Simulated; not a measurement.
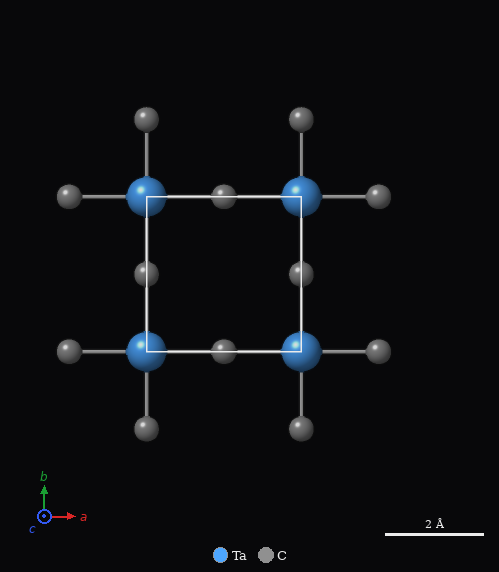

Crystalline TaC2 (a generated structure, set up in P4/mmm) (coarse preliminary run), before the relaxation. Style: ball-and-stick. Shown: the cell of the calculation, along the c axis.

All numbers below come from DFT PBE, scalar-relativistic, plane waves, PAW.

The input:
```yaml
crystal:
  lattice:
    - [3.16771063, 0.0, 0.0]
    - [0.0, 3.16771063, 0.0]
    - [0.0, 0.0, 4.90490324]
  atoms:
    - { symbol: Ta, position: [0.0, 0.0, 0.5] }
    - { symbol: C, position: [0.0, 0.5, 0.5] }
    - { symbol: C, position: [0.5, 0.0, 0.5] }
basis:
  ecutwfc: 420
kpoints:
  mp_grid: { grid: [6, 6, 4] }
hamiltonian:
  xc: pbe
scf:
  occupations: { method: gaussian, width: 0.1 }
  lower_state_search: "off"
output:
  forces: true
  stress: true
  eigenvalues: true
relax:
  adjacent_minimum: "off"
  f_tol: 0.04
  max_steps: 70
  cell: { stress_tol: 0.4 }
```

Launched with:
```bash
dft run input.yaml --threads 1 --pin off --max-ram 2560MiB --backend cpu --events-out ev --progress --plain --runs-dir out
```

### What does the optimiser find from here?

Over 17 accepted moves (20 points after the start) the energy falls by 14.609 eV per cell of the calculation. All forces vanish by symmetry, so only the cell relaxes. Pressure: 135.72 GPa at the start and −0.01 GPa at the end. The line search rejected the trial step at point 14 of the run. At 2 points the geometry stayed and the basis and grid were re-selected for the new cell (energy shift of 0.357 eV per cell of the calculation at most each time). No atom moves by more than 0.005 Å relative to the cell. The volume changes by +2.1 %, with a = b 3.168 → 4.210 Å (+32.9 %), c 4.905 → 2.836 Å (−42.2 %). Near-neighbour distances that change, for instance: Ta1–Ta1 4.905 → 2.836 Å, Ta1–Ta1 (another image) 3.168 → 4.210 Å, Ta1–C2 1.584 → 2.105 Å. The space group stays P4/mmm (No. 123).

The structure at the end:

```
CELL_PARAMETERS angstrom
4.21021 0.00000 0.00000
0.00000 4.21021 0.00000
0.00000 0.00000 2.83560
ATOMIC_POSITIONS crystal
Ta 0.00000 0.00000 0.50000
C 0.00000 0.50000 0.50000
C 0.50000 0.00000 0.50000
```

The end point in the same view:

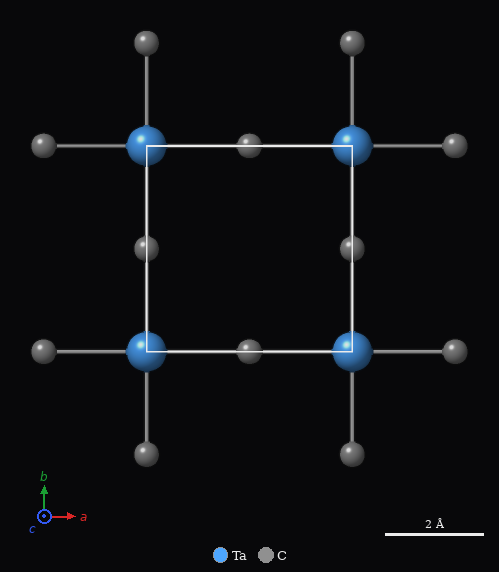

Timing: the PBE cell relaxation behind this (3 atoms in its input) took 34 s of wall time on one thread of Intel Xeon Platinum 8488C (Sapphire Rapids), with a peak memory of 0.38 GiB. The host was shared, and the program was a development build.
